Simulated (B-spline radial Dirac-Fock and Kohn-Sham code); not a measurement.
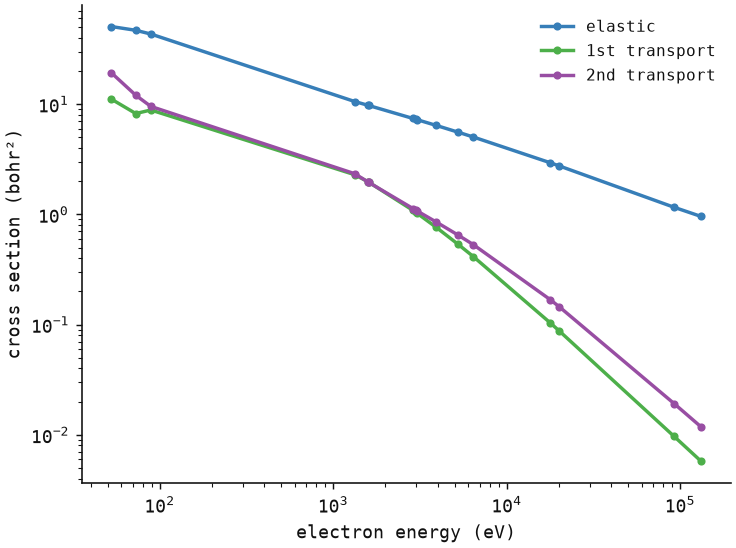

Integrated elastic and transport cross sections for electrons against energy. The figure is for neutral seaborgium. The calculation used Dirac partial waves in the static Dirac–Fock field with Furness–McCarthy exchange, no polarisation or absorption (a B-spline radial code).

Question: What are the elastic and first transport cross sections at 3.93 keV?

Answer: 6.40 and 0.761 bohr².
